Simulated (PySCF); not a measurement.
# C₄H₇O₃−: NMR shifts and electronic excitations in gas and solvents

Aim: compute the NMR shifts and electronic excitations of C₄H₇O₃− (`CC(C)OC(=O)[O-]`), and see what a dielectric continuum does where one was used.

Programs: PySCF 2.14.0, with density-fitted response routines of our own. Each step states its level of theory. These are calculated values for one molecule, in the gas phase or a continuum, unless marked as measured. Atoms are numbered from 0 throughout.

**1. Starting geometry**

14 atoms, charge -1, multiplicity 1; geometry from: GFN2-xTB.

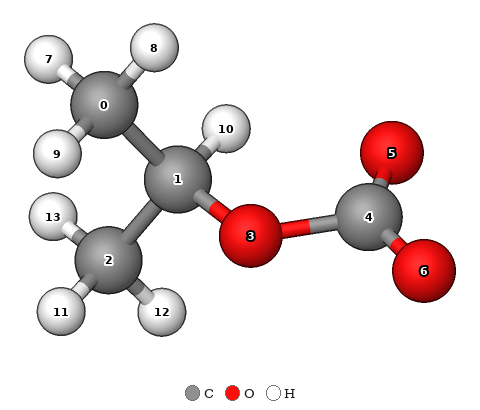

As it starts; carbon grey, oxygen red, hydrogen white, atoms numbered.

**2. Optimising the geometry at PBE0-D3(BJ)/def2-SVP**

The job: settings as JSON, then the geometry in Å.

```
{"job": {"xc": "PBE0", "basis": "def2-SVP", "d3": "d3bj", "grid": 1, "kind": "geom"}, "charge": -1, "multiplicity": 1}
C     -0.634628     1.419075     0.346387
C     -0.131674     0.056138    -0.147213
C     -1.235143    -1.001844    -0.013456
O      0.998329    -0.332764     0.571745
C      2.250038    -0.534786    -0.189928
O      2.182843    -0.333753    -1.393572
O      3.161772    -0.877537     0.539866
H     -1.504013     1.736046    -0.229236
H      0.153446     2.160180     0.238502
H     -0.904673     1.352861     1.399078
H      0.157684     0.142821    -1.209476
H     -1.521417    -1.107406     1.031824
H     -0.863088    -1.959731    -0.368342
H     -2.110154    -0.719772    -0.598345
```

Log:

```text
step   0  E = -381.67968226  max force = 0.019661
step   1  E = -381.68119447  max force = 0.002162
step   2  E = -381.68097661  max force = 0.012657
step   3  E = -381.68119925  max force = 0.005810
step   4  E = -381.68128400  max force = 0.002345
step   5  E = -381.68129524  max force = 0.003110
step   6  E = -381.68135015  max force = 0.000963
step   7  E = -381.68138036  max force = 0.000574
step   8  E = -381.68141746  max force = 0.001069
step   9  E = -381.68147023  max force = 0.001814
step  10  E = -381.68147228  max force = 0.004768
step  11  E = -381.68156797  max force = 0.001543
step  12  E = -381.68160504  max force = 0.002029
step  13  E = -381.68167195  max force = 0.001864
step  14  E = -381.68175235  max force = 0.001632
step  15  E = -381.68187670  max force = 0.001422
step  16  E = -381.68205967  max force = 0.001564
step  17  E = -381.68215896  max force = 0.004528
step  18  E = -381.68238294  max force = 0.002665
step  19  E = -381.68246204  max force = 0.001602
step  20  E = -381.68245305  max force = 0.002286
step  21  E = -381.68249588  max force = 0.000398
step  22  E = -381.68249758  max force = 0.000163
optimisation converged
```

Run time: 6.3 min. Hardware: 1 thread, shared host.

Relaxation path: (the energy doesn't fall at every step)

```csv
step,energy from step 0 (eV),largest force component (eV/Å)
0,0.0000,1.0110
1,-0.0411,0.1112
2,-0.0352,0.6508
3,-0.0413,0.2988
4,-0.0436,0.1206
5,-0.0439,0.1599
6,-0.0454,0.0495
7,-0.0462,0.0295
8,-0.0472,0.0550
9,-0.0487,0.0933
10,-0.0487,0.2452
11,-0.0513,0.0793
12,-0.0523,0.1043
13,-0.0541,0.0959
14,-0.0563,0.0839
15,-0.0597,0.0731
16,-0.0647,0.0804
17,-0.0674,0.2328
18,-0.0735,0.1370
19,-0.0756,0.0824
20,-0.0754,0.1176
21,-0.0766,0.0205
22,-0.0766,0.0084
```

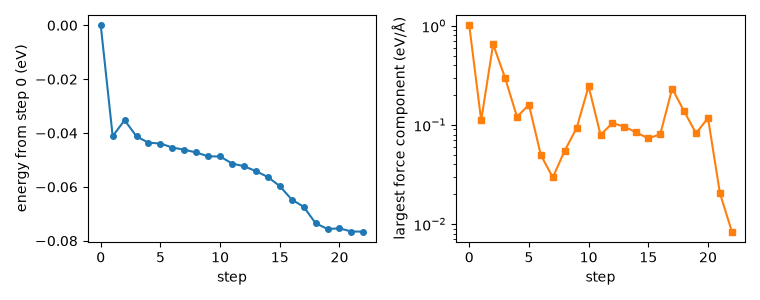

Energy and force, step by step.

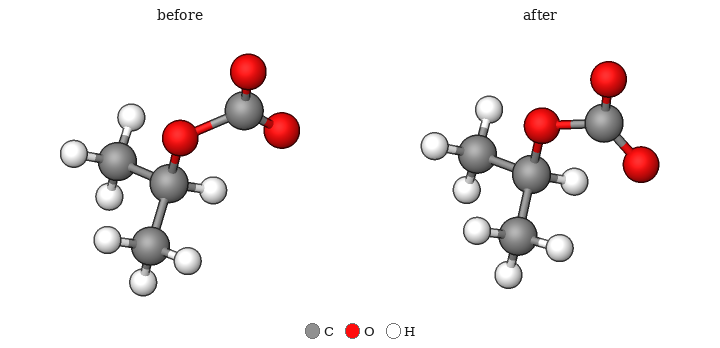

The geometry before (left) and after (right).

Distances of close pairs at the start and the end, largest changes first:

```csv
bond,before (Å),after (Å),change (Å)
O3–C4,1.479,1.455,-0.024
C4–O5,1.222,1.239,+0.017
C2–H13,1.090,1.104,+0.015
C2–H11,1.089,1.103,+0.015
C0–H9,1.089,1.103,+0.014
C0–H8,1.087,1.101,+0.014
C0–H7,1.090,1.103,+0.014
C0–C1,1.534,1.521,-0.013
```

The final coordinates are the input of the step that follows.

```csv
at the end point,value
point group (found at 0.08 Å tolerance),C1
"rotational constants (GHz, main isotopes)","5.105, 1.793, 1.535"
```

**3. NMR shieldings: PBE0/pcSseg-1 in acetonitrile**

The job: settings as JSON, then the geometry in Å.

```
{"job": {"kind": "nmr", "xc": "PBE0", "basis": "pcSseg-1", "solvent": "acetonitrile", "pop": true}, "charge": -1, "multiplicity": 1}
C     -0.600519     1.571620     0.372851
C     -0.053343     0.263481    -0.178197
C     -1.067955    -0.871919    -0.087562
O      1.104293    -0.035091     0.539530
C      2.058010    -0.930729    -0.097924
O      1.733642    -1.319458    -1.229043
O      3.032675    -1.146070     0.613004
H     -1.511461     1.890626    -0.161662
H      0.158694     2.364022     0.284785
H     -0.844672     1.461644     1.442827
H      0.203306     0.384410    -1.247909
H     -1.317492    -1.075909     0.967751
H     -0.608369    -1.766865    -0.529889
H     -1.999480    -0.637658    -0.632272
```

Method: GIAO PBE0/pcSseg-1 NMR shielding, non-relativistic, IEF-PCM acetonitrile.

Log:

```text
coarse grid: 11944 points
cycle   1  E = -381.7152703543  dE =  8.319e-01  |g| = 1.152e+00  |ddm| = 3.186e+00
cycle   2  E = -381.4988486800  dE =  2.164e-01  |g| = 1.630e+00  |ddm| = 1.705e+00
cycle   3  E = -381.9514490055  dE = -4.526e-01  |g| = 1.228e-01  |ddm| = 9.974e-01
cycle   4  E = -381.9541420508  dE = -2.693e-03  |g| = 5.517e-02  |ddm| = 1.253e-01
cycle   5  E = -381.9546127740  dE = -4.707e-04  |g| = 1.957e-02  |ddm| = 4.201e-02
cycle   6  E = -381.9546817856  dE = -6.901e-05  |g| = 2.826e-03  |ddm| = 1.284e-02
cycle   7  E = -381.9546831920  dE = -1.406e-06  |g| = 9.828e-04  |ddm| = 2.356e-03
final grid: 116064 points
cycle   8  E = -382.0284423670  dE = -2.062e-05  |g| = 1.416e-02  |ddm| = 2.595e-02
cycle   9  E = -382.0284095227  dE =  3.284e-05  |g| = 1.972e-02  |ddm| = 1.949e-02
cycle  10  E = -382.0284784615  dE = -6.894e-05  |g| = 1.129e-03  |ddm| = 1.127e-02
cycle  11  E = -382.0284787110  dE = -2.495e-07  |g| = 2.632e-04  |ddm| = 8.718e-04
cycle  12  E = -382.0284787192  dE = -8.193e-09  |g| = 1.502e-04  |ddm| = 2.432e-04
cycle  13  E = -382.0284787235  dE = -4.273e-09  |g| = 1.915e-05  |ddm| = 1.005e-04
cycle  14  E = -382.0284787235  dE = -5.969e-11  |g| = 9.405e-06  |ddm| = 1.930e-05
converged SCF energy = -382.0284787235

GIAO shielding tensors (ppm)
atom      isotropic    diamagn.    paramagn.     s11        s22        s33       span
  0 C      160.196     247.357     -87.160    142.059    153.044    185.487     43.428
  1 C      121.290     243.813    -122.523     97.865    111.453    154.552     56.687
  2 C      160.296     250.358     -90.062    140.576    154.643    185.668     45.091
  3 O      134.730     405.503    -270.773     22.785    121.899    259.505    236.720
  4 C       25.267     243.601    -218.334    -64.164     37.692    102.272    166.435
  5 O      104.824     406.875    -302.050    -23.035     69.323    268.185    291.220
  6 O      106.814     402.271    -295.457    -25.286     93.583    252.146    277.432
  7 H       30.190      29.563       0.627     26.132     27.967     36.472     10.340
  8 H       30.054      29.878       0.176     26.143     27.718     36.300     10.157
  9 H       30.241      30.285      -0.044     27.331     28.378     35.013      7.682
 10 H       27.233      32.688      -5.455     24.488     27.611     29.601      5.113
 11 H       30.733      31.235      -0.502     28.145     28.488     35.565      7.420
 12 H       29.340      31.559      -2.219     24.108     30.192     33.721      9.613
 13 H       30.407      30.673      -0.266     26.553     27.891     36.778     10.224
```

Wall time 45 s (1 thread, shared host).

The references, computed at this level on geometries of the same kind, shield at (ppm): 1H TMS 31.24, 13C TMS 185.5, 17O H2O 343.0. Their shielding less the atom's gives the shift. The references are single molecules in the same continuum, so shifts against H2O, NH3, PH3, H3PO4 or CFCl3 are not on the usual liquid scales and can be off by tens of ppm. Atoms listed in one row are averaged.

```csv
atoms,environment,σ (ppm),δ (ppm)
C4,carbonate carbon,25.3,160.2
C1,sp3 CH bonded to O,121.3,64.2
"C0, C2",methyl carbon,160.2,25.2
H10,hydrogen on an sp3 CH bonded to O,27.23,4.01
"H7, H8, H9, H11, H12, H13",hydrogen on a methyl carbon,30.16,1.08
"O5, O6",carboxylate oxygen,105.8,237.2
O3,ester alkoxy oxygen,134.7,208.3
```

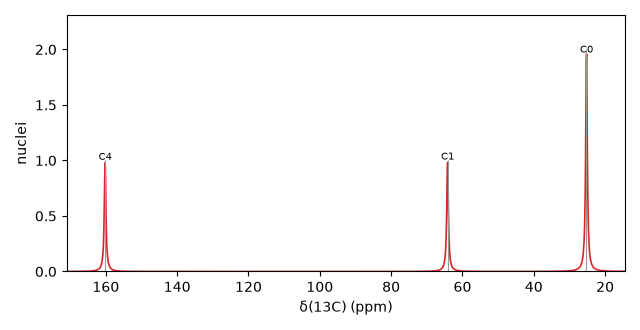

13C lines at the computed shifts, without couplings. Lines are broadened to a width of 0.54 ppm (Lorentzian).

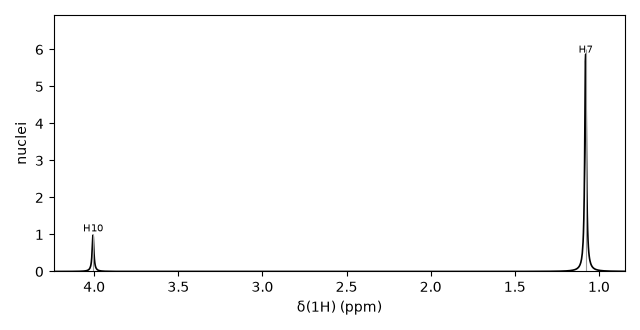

1H lines at the computed shifts, without couplings. Lines are broadened to a width of 0.01 ppm (Lorentzian).

The run also stored atomic charges by several schemes (e):

```csv
atoms,Mulliken,IAO,Hirshfeld,ESP fit
"C0, C2",-0.26,-0.42,-0.14,-0.66
C1,-0.02,0.11,0.03,0.78
O3,-0.56,-0.47,-0.20,-0.65
C4,0.57,0.63,0.15,0.94
"O5, O6",-0.61,-0.67,-0.45,-0.80
```

IAO charges:

C0 -0.42; C1 0.11; C2 -0.43; O3 -0.47; C4 0.63; O5 -0.68; O6 -0.67; H7 0.14; H8 0.14; H9 0.13; H10 0.12; H11 0.13; H12 0.14; H13 0.13

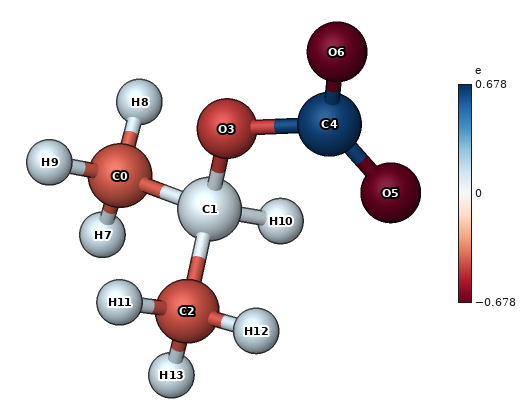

IAO charges, as colours on the atoms.

Mayer bond orders: C0–C1 1.04, C1–C2 1.03, C1–O3 0.89, O3–C4 0.89, C4–O5 1.71, C4–O6 1.82.

**4. Shielding tensors: PBE0/pcSseg-1 in cyclohexane**

The job, as its differences from that of step 3:

```diff
@@ -1,2 +1,2 @@
-{"job": {"kind": "nmr", "xc": "PBE0", "basis": "pcSseg-1", "solvent": "acetonitrile", "pop": true}, "charge": -1, "multiplicity": 1}
+{"job": {"kind": "nmr", "xc": "PBE0", "basis": "pcSseg-1", "solvent": "cyclohexane", "pop": false}, "charge": -1, "multiplicity": 1}
 C     -0.600519     1.571620     0.372851
```

Method: GIAO PBE0/pcSseg-1 NMR shielding, non-relativistic, IEF-PCM cyclohexane.

Log:

```text
coarse grid: 11944 points
cycle   1  E = -381.6566877159  dE =  8.903e-01  |g| = 1.160e+00  |ddm| = 3.186e+00
cycle   2  E = -381.4239456802  dE =  2.327e-01  |g| = 1.666e+00  |ddm| = 1.913e+00
cycle   3  E = -381.8998399962  dE = -4.759e-01  |g| = 1.366e-01  |ddm| = 1.128e+00
cycle   4  E = -381.9031594241  dE = -3.319e-03  |g| = 6.374e-02  |ddm| = 1.533e-01
cycle   5  E = -381.9038026161  dE = -6.432e-04  |g| = 2.114e-02  |ddm| = 5.002e-02
cycle   6  E = -381.9038845054  dE = -8.189e-05  |g| = 3.265e-03  |ddm| = 1.427e-02
cycle   7  E = -381.9038863516  dE = -1.846e-06  |g| = 1.241e-03  |ddm| = 2.877e-03
final grid: 116064 points
cycle   8  E = -381.9777087426  dE = -2.046e-05  |g| = 1.417e-02  |ddm| = 2.601e-02
cycle   9  E = -381.9776745419  dE =  3.420e-05  |g| = 1.984e-02  |ddm| = 2.059e-02
cycle  10  E = -381.9777452324  dE = -7.069e-05  |g| = 8.676e-04  |ddm| = 1.209e-02
cycle  11  E = -381.9777453861  dE = -1.537e-07  |g| = 1.934e-04  |ddm| = 6.978e-04
cycle  12  E = -381.9777453929  dE = -6.777e-09  |g| = 9.788e-05  |ddm| = 2.100e-04
cycle  13  E = -381.9777453945  dE = -1.641e-09  |g| = 2.689e-05  |ddm| = 7.561e-05
cycle  14  E = -381.9777453947  dE = -1.289e-10  |g| = 6.308e-06  |ddm| = 2.128e-05
converged SCF energy = -381.9777453947

GIAO shielding tensors (ppm)
atom      isotropic    diamagn.    paramagn.     s11        s22        s33       span
  0 C      159.146     247.607     -88.461    140.911    151.698    184.828     43.917
  1 C      122.425     242.709    -120.284    100.076    111.947    155.252     55.176
  2 C      159.816     250.384     -90.569    140.348    153.923    185.176     44.829
  3 O      137.392     404.501    -267.108     34.606    120.357    257.214    222.608
  4 C       26.985     243.283    -216.297    -66.909     35.533    112.331    179.240
  5 O      105.034     406.422    -301.387    -20.574     69.751    265.925    286.499
  6 O       98.575     401.658    -303.083    -34.678     81.130    249.273    283.951
  7 H       30.619      30.174       0.445     26.723     28.499     36.636      9.914
  8 H       30.088      30.101      -0.014     26.290     27.790     36.184      9.894
  9 H       30.351      30.553      -0.202     27.575     28.554     34.925      7.351
 10 H       27.169      32.348      -5.179     24.397     27.467     29.643      5.246
 11 H       30.956      31.455      -0.499     28.459     28.799     35.610      7.151
 12 H       28.992      31.298      -2.306     23.696     29.841     33.438      9.741
 13 H       30.868      31.199      -0.331     27.157     28.420     37.026      9.869
```

It took 39 s on 1 thread, shared host.

In short: δ C4 157.8, C1 62.4, C0 25.3, O5 236.5, H10 4.09, H7 0.94 ppm (means over like atoms).

(Continued in part 2 of 2.)
